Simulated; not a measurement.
**Single-point calculation of EuS (part 1 of 2)**

The run: single-point calculation of EuS (Fm-3m, 16 atoms in the cell). Method and program: DFT PBEsol+U, scalar-relativistic, plane waves, PAW, Ueff = 6 eV on Eu f, spin-polarised.

The structure was built on a prototype by a generator; it need not be a known phase. It belongs to a series of runs on one base structure; here: the perfect crystal in a cell of 16 atoms. Figures and captions count atoms from 1; the log counts them from 0 in places.

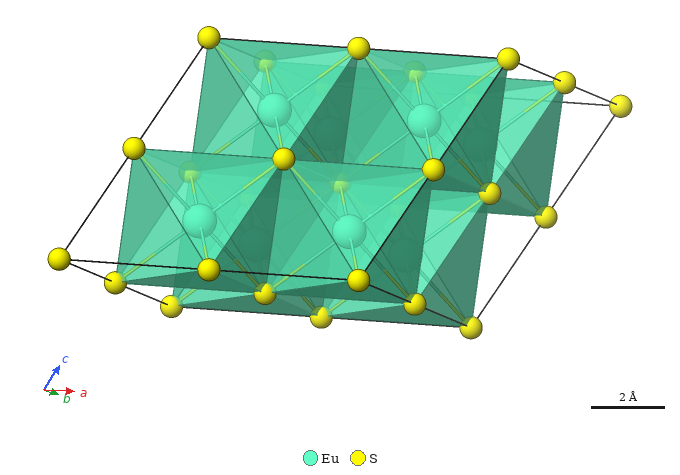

Figure 1. The input geometry (polyhedral view of the cell of the calculation, seen at an oblique angle; polyhedra are completed across the faces of the cell). An atom can appear more than once, as a periodic image.

Key numbers

| quantity | value |
| --- | --- |
| outcome | converged |
| space group (tolerance 0.01 Å) | Fm-3m (225) |
| electrons treated | 184 |
| free energy | −76427.3862 eV |
| Fermi energy | 9.654 eV |
| gap on the k-point mesh | 0.34 eV |
| net moment of the cell | 56.00 μB |
| integrated absolute moment | 57.06 μB |
| pressure | 0.29 GPa |
| largest force (length of the vector) | under 0.001 eV/Å |
| hardware | 8 threads of Arm Neoverse V2, 24 GiB of memory available, shared host |
| wall time | 7.3 s (CPU time 52 s) |
| peak memory | 1.8 GiB |

Remarks

The electronic state found may not be the lowest one. DFT+U on an f shell has many self-consistent states, and spin–orbit coupling is left out here.

Input
```yaml
crystal:
  lattice:
    - [0.0, 5.8747386576, -5.8747386576]
    - [5.8747386576, 5.8747386576, 0.0]
    - [5.8747386576, 0.0, -5.8747386576]
  atoms:
    - { symbol: Eu, position: [0.25, 0.75, 0.25], spin: 7.53 }
    - { symbol: Eu, position: [0.25, 0.25, 0.25], spin: 7.53 }
    - { symbol: Eu, position: [0.75, 0.75, 0.25], spin: 7.53 }
    - { symbol: Eu, position: [0.75, 0.25, 0.25], spin: 7.53 }
    - { symbol: Eu, position: [0.25, 0.75, 0.75], spin: 7.53 }
    - { symbol: Eu, position: [0.25, 0.25, 0.75], spin: 7.53 }
    - { symbol: Eu, position: [0.75, 0.75, 0.75], spin: 7.53 }
    - { symbol: Eu, position: [0.75, 0.25, 0.75], spin: 7.53 }
    - { symbol: S, position: [0.5, 0.0, 0.5] }
    - { symbol: S, position: [0.5, 0.5, 0.5] }
    - { symbol: S, position: [0.0, 0.0, 0.5] }
    - { symbol: S, position: [0.0, 0.5, 0.5] }
    - { symbol: S, position: [0.5, 0.0, 0.0] }
    - { symbol: S, position: [0.5, 0.5, 0.0] }
    - { symbol: S, position: [0.0, 0.0, 0.0] }
    - { symbol: S, position: [0.0, 0.5, 0.0] }
basis:
  ecutwfc: 420
  xc_grid: 2
kpoints:
  mp_grid: { grid: [2, 2, 2], shift: [0.0, 0.0, 0.0] }
hamiltonian:
  xc: pbesol
  hubbard: { sites: [{ species: Eu, l: f, u_eff: 6.0 }] }
scf:
  occupations: { method: gaussian, width: 0.02 }
  lower_state_search: "off"
output:
  forces: true
  stress: true
  eigenvalues: true
  populations: true
magnetization:
  spin_polarized: true
```

Command:
```bash
dft run input.yaml --threads 8 --pin off --max-ram 14336MiB --backend cpu --events-out ev --progress --plain --runs-dir out
```

Log
```
Eu: projections on atomic orbitals take those of the free atom [Kr 4d10] 4f7 5s2 5p6 5d0 6s2, of charge +0.00 (hamiltonian.pseudopotentials.projection_atoms); the dataset's partial waves leave at most 1.0e-3 of an orbital's norm unspanned inside its sphere
S: projections on atomic orbitals take those of the free atom [Ne] 3s2 3p4, of charge +0.00 (hamiltonian.pseudopotentials.projection_atoms); the dataset's partial waves leave at most 1.6e-7 of an orbital's norm unspanned inside its sphere
Engine: dft, aarch64-unknown-linux-gnu
Pseudopotentials: kind: paw
Pseudopotential: Eu, paw, valence charge 17, recommended cutoff 420 eV (normal), Eu.paw
Pseudopotential: S, paw, valence charge 6, recommended cutoff 420 eV (normal), S.paw
Functional definition: PBEsol
  exchange = pbesol_x
  correlation = pbesol_c
Crystal: 16 atoms, lattice volume = 405.504 Å³
Basis set: ecut = 420 eV, 7823 PW (Γ), exchange–correlation on 120×120×120 points (8 copies of the dense FFT grid, shifted against one another)
Bands: 147, of which v1, the nominal top of the filled ones, is band 92 counted from 1 (91 counted from 0)
Symmetry: 384 space group operations
Space group: Fm-3m (ITA 225), of the structure as read, at distance tolerance 7.4e-5 Å
Magnetic group: BNS 225.116 (UNI 1618), of the structure as read, at distance tolerance 7.4e-5 Å
k-points: 3 of 8
Non-local potential: Eu, projectors of the file, l = 0: 3, l = 1: 2, l = 2: 2, l = 3: 3
Non-local potential: S, projectors of the file, l = 0: 2, l = 1: 2, l = 2: 2
PAW form: soft (Blöchl's): semilocal exchange-correlation on the pseudo side does not see the compensation charge
PAW frozen core: Eu, regenerated for the run's functional, and the local potential with it (the file was generated under x = pbe(κ = 0.804, μ = 0.2195149727645171), c = pbe(β = 0.06672455060314922))
PAW frozen core: S, regenerated for the run's functional, and the local potential with it (the file was generated under x = pbe(κ = 0.804, μ = 0.2195149727645171), c = pbe(β = 0.06672455060314922))
PAW one-centre angular grid: Eu, 590 points (default); XC on 64 Gauss nodes
PAW one-centre angular grid: S, 110 points (default); XC on 64 Gauss nodes
Initial density: superposition of atomic densities (chi_scale 0.1, normalization cell)
Starting moments: Σ|m| = 60.24 μB on 8 of 16 sites
Initial wavefunctions: pseudopotential atomic-orbital guess
Functional: x = pbesol(κ = 0.804, μ = 0.12345679012345678), c = pbesol(β = 0.046)
SCF iter   1: F=—  HF=-76412.822048 eV  |F-HF|=—  |Δ(HF+E_count)|=         —  Δρ=2.74e-1 (↑2.74e-1 ↓2.06e-1)  dr2=2.15e1  dr2_m=2.13e2  M=56.000 μB ∫|m|=58.307 μB  β_m=1.00  ethr=3.10e-3  ⟨swp⟩=6.3  Hψ=3548  notcnv=0  defer=7
preconditioner: auto → Resta (q_TF=auto, 2.392 Å⁻¹)  ε∞=4.2  [insulator: Δε(μ)=1.201 eV  Ē_g=13.312 eV  σ=0.020 eV  W_gap=1.00  n_scr=112 (ndim 8)  ℏωp=23.9 eV  f_vac=0.000  D(μ)=0.00/eV (n_scr^D=0)  ε∞_Penn≈4.2]
spin=Collinear: Resta preconditioning applied to the charge; magnetization (m = ρ↑ − ρ↓) channel mixes plain (no charge-response kernel on spin).
SCF iter   2: F=—  HF=-76365.973001 eV  |F-HF|=—  |Δ(HF+E_count)|=    4.68e1  Δρ=4.84e-2 (↑4.84e-2 ↓2.08e-2)  dr2=5.67e0  dr2_m=3.86e0  M=56.000 μB ∫|m|=57.452 μB  β_m=1.00  ethr=3.10e-3  ⟨swp⟩=5.7  Hψ=2548  notcnv=0  defer=116
SCF iter   3: F=—  HF=-76384.501955 eV  |F-HF|=—  |Δ(HF+E_count)|=    1.85e1  Δρ=9.06e-3 (↑9.06e-3 ↓5.77e-3)  dr2=8.53e-1  dr2_m=4.36e-2  M=56.000 μB ∫|m|=57.173 μB  β_m=1.00  ethr=3.08e-3  ⟨swp⟩=5.2  Hψ=2146  notcnv=0  defer=118
SCF iter   4: F=—  HF=-76405.384876 eV  |F-HF|=—  |Δ(HF+E_count)|=    2.09e1  Δρ=4.64e-3 (↑4.64e-3 ↓4.09e-3)  dr2=9.56e-2  dr2_m=4.97e-2  M=56.000 μB ∫|m|=57.149 μB  β_m=0.30  ethr=4.64e-4  ⟨swp⟩=4.0  Hψ=2064  notcnv=0  defer=118
SCF iter   5: F=—  HF=-76417.973996 eV  |F-HF|=—  |Δ(HF+E_count)|=    1.26e1  Δρ=5.25e-3 (↑3.34e-3 ↓5.25e-3)  dr2=2.75e-2  dr2_m=6.53e-2  M=56.000 μB ∫|m|=57.099 μB  β_m=0.30  ethr=5.20e-5  ⟨swp⟩=5.2  Hψ=2062  notcnv=0  defer=118
Mixer restart at iter 5: flushing history
spin-set hold released at iteration 5 (site moments contracting): the magnetisation degrees of freedom join the quasi-Newton model from the next iteration; the mixer history was flushed
SCF iter   6: F=—  HF=-76422.711303 eV  |F-HF|=—  |Δ(HF+E_count)|=    4.74e0  Δρ=5.29e-3 (↑3.66e-3 ↓5.29e-3)  dr2=1.43e-2  dr2_m=7.28e-2  M=56.000 μB ∫|m|=57.074 μB  β_m=0.63  ethr=1.49e-5  ⟨swp⟩=5.2  Hψ=2010  notcnv=0  defer=118
SCF iter   7: F=—  HF=-76427.374851 eV  |F-HF|=—  |Δ(HF+E_count)|=    4.66e0  Δρ=2.62e-3 (↑2.62e-3 ↓1.50e-3)  dr2=4.34e-3  dr2_m=1.56e-2  M=56.000 μB ∫|m|=57.041 μB  β_m=0.81  ethr=7.79e-6  ⟨swp⟩=8.5  Hψ=3228  notcnv=0  defer=121
SCF iter   8: F=—  HF=-76427.387638 eV  |F-HF|=—  |Δ(HF+E_count)|=   1.28e-2  Δρ=6.59e-4 (↑6.59e-4 ↓4.71e-4)  dr2=3.67e-3  dr2_m=1.63e-4  M=56.000 μB ∫|m|=57.062 μB  β_m=0.72  ethr=2.36e-6  ⟨swp⟩=4.2  Hψ=1850  notcnv=0  defer=121
SCF iter   9: F=—  HF=-76427.386170 eV  |F-HF|=—  |Δ(HF+E_count)|=   1.47e-3  Δρ=5.99e-4 (↑5.99e-4 ↓1.34e-4)  dr2=7.76e-4  dr2_m=4.79e-4  M=56.000 μB ∫|m|=57.056 μB  β_m=0.63  ethr=2.00e-6  ⟨swp⟩=3.8  Hψ=1741  notcnv=0  defer=121
SCF iter  10: F=—  HF=-76427.385839 eV  |F-HF|=—  |Δ(HF+E_count)|=   3.30e-4  Δρ=1.98e-4 (↑1.98e-4 ↓5.76e-5)  dr2=8.03e-5  dr2_m=5.70e-5  M=56.000 μB ∫|m|=57.060 μB  β_m=0.81  ethr=4.22e-7  ⟨swp⟩=2.8  Hψ=1373  notcnv=0  defer=123
SCF iter  11: F=—  HF=-76427.386234 eV  |F-HF|=—  |Δ(HF+E_count)|=   3.95e-4  Δρ=3.64e-5 (↑3.64e-5 ↓1.19e-5)  dr2=2.38e-6  dr2_m=2.00e-6  M=56.000 μB ∫|m|=57.063 μB  β_m=0.91  ethr=4.36e-8  ⟨swp⟩=2.5  Hψ=1421  notcnv=0  defer=123
iter 12 met the thresholds in force, and the SCF goes on: an eigenvalue changes by 0.11 meV, over its tolerance of 0.07 meV (output.eigenvalues, Limitations)
SCF iter  12: F=-76427.386234 eV  HF=-76427.386234 eV  |F-HF|=1.58e-8  |Δ(HF+E_count)|=   2.20e-7  Δρ=3.81e-6 (↑3.81e-6 ↓1.62e-6)  dr2=8.29e-8  dr2_m=1.33e-8  M=56.000 μB ∫|m|=57.064 μB  β_m=0.95  ethr=5.43e-11  ⟨swp⟩=16.3  Hψ=6151  notcnv=0
SCF iter  13: F=-76427.386234 eV  HF=-76427.386234 eV  |F-HF|=1.22e-9  |Δ(HF+E_count)|=   1.41e-8  Δρ=4.91e-7 (↑4.91e-7 ↓4.65e-7)  dr2=3.93e-9  dr2_m=1.02e-10  M=56.000 μB ∫|m|=57.064 μB  ethr=4.51e-11  ⟨swp⟩=3.0  Hψ=2789  notcnv=0
the search or the solves at the SCF's close seem to have found levels that the self-consistency loop had missed (the run counts 1). By its estimate they hold under 1e-12 electrons; where the run keeps them, the occupations were computed again with them
SCF 1 converged in 13 iterations: F = -76427.386234 eV  dr2 = 3.93e-9
  greatest PAW one-centre occupation: 1.000 electrons in one spin orbital (limit 2), on the Eu atom at site 7 (counted from 0), in its partial waves of l = 0
```

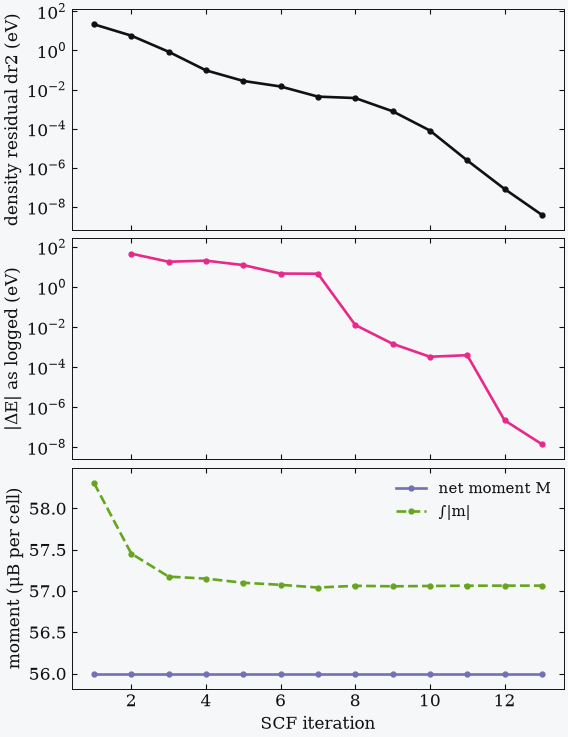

Figure 2. Convergence of the self-consistent field: density residual dr2, size of the energy change and magnetic moment against the SCF iteration. The residual falls at every step. The net moment stays at 56.0 μB per cell.

```
SCF converged after 13 iterations
an eigenvalue changed by more than its tolerance at an iteration that met the thresholds in force, so the SCF went on 1 time: the last check found none over its tolerance
Magnetization: 56.0000 μB (120.0000 up, 64.0000 down)
Absolute magnetization: 57.0634 μB (∫|ρ↑−ρ↓|, with the PAW one-centre terms)
Spin contamination: 0.0706 ħ² per cell (⟨S²⟩ above its minimum at these occupations)
Per-site moments (μB) at R_I (Å): [(6.844879434062361, 1.21166484813), (6.844879434062361, 1.21166484813), (6.844879434062362, 1.2116648481299996), (6.844879434062361, 1.21166484813), (6.844879434062362, 1.2116648481299996), (6.844879434062361, 1.21166484813), (6.844879434062362, 1.2116648481299996), (6.844879434062362, 1.2116648481299996), (-0.062147421594286614, 1.21166484813), (-0.062147421594286614, 1.21166484813), (-0.06214742159428658, 1.2116648481299996), (-0.062147421594286614, 1.21166484813), (-0.06214742159428658, 1.2116648481299996), (-0.062147421594286614, 1.21166484813), (-0.06214742159428658, 1.2116648481299996), (-0.06214742159428658, 1.2116648481299996)]
Free energy (F): -76427.386234 eV
Harris-Foulkes:  -76427.386234 eV  (|F-HF|=1.22e-9)
Internal energy: -76427.386234 eV  (E = F + TS)
E sigma→0 (E₀):  -76427.386234 eV
Fermi energy:    9.653549 eV
--- Per-component energies (eV) ---
  E_band       = -68.998905
  E_kinetic    = 3677.806005
  E_local      = -16978.317629  (includes V_loc(G=0)·N_el)
  E_nonlocal   = 4083.461295
  E_hartree    = 6755.331803
  E_xc         = -2182.046481
  E_vxc        = -2325.616768  (∫ρ·V_xc dr)
  E_hubbard    = 1.214251  (on-site DFT+U / exact-exchange correction)
  E_vhub       = -165.063331  (the Hubbard potential's part of the band-sum identity)
  E_paw        = -55001.025785  (= ΣΔE_a)
  E_vpaw       = -1871.929442  (= ΣTr[D̂ρ^β])
  E_aug_tail   = 0.000012  (compensation charges beyond the density's cutoff)
  E_ewald      = -16788.999946
  E_core_change = 5.190243  (= ΣΔE_core)
  E_smearing   = -0.000000  (= −TS)
  E_closure    = 0.000000  (closes the sum)
  Σ components = -76427.386234   (vs F -76427.386234, Δ=0.00e0)
--- Forces (eV/Å), atoms counted from 1 ---
  atom   1  Eu     0.00000000    -0.00000000     0.00000000
  atom   2  Eu     0.00000000    -0.00000000     0.00000000
  atom   3  Eu     0.00000000    -0.00000000     0.00000000
  atom   4  Eu     0.00000000    -0.00000000     0.00000000
  atom   5  Eu     0.00000000    -0.00000000    -0.00000000
  atom   6  Eu     0.00000000    -0.00000000    -0.00000000
  atom   7  Eu     0.00000000    -0.00000000     0.00000000
  atom   8  Eu     0.00000000    -0.00000000     0.00000000
  atom   9  S     -0.00000000    -0.00000000    -0.00000000
  atom  10  S      0.00000000    -0.00000000     0.00000000
  atom  11  S      0.00000000     0.00000000    -0.00000000
  atom  12  S      0.00000000     0.00000000     0.00000000
  atom  13  S      0.00000000     0.00000000     0.00000000
  atom  14  S      0.00000000    -0.00000000     0.00000000
  atom  15  S      0.00000000     0.00000000     0.00000000
  atom  16  S     -0.00000000    -0.00000000     0.00000000
  max |Σ_I F_I| component: 8.83e-24 eV/Å
--- Stress (GPa, compression-positive) ---
        0.287420      -0.000000       0.000000
        0.000000       0.287420       0.000000
       -0.000000      -0.000000       0.287420
  P = ⅓ Tr σ = 0.2874 GPa (2.874 kbar)
--- Band table (eV; the first three rows and the last of 6) ---
```
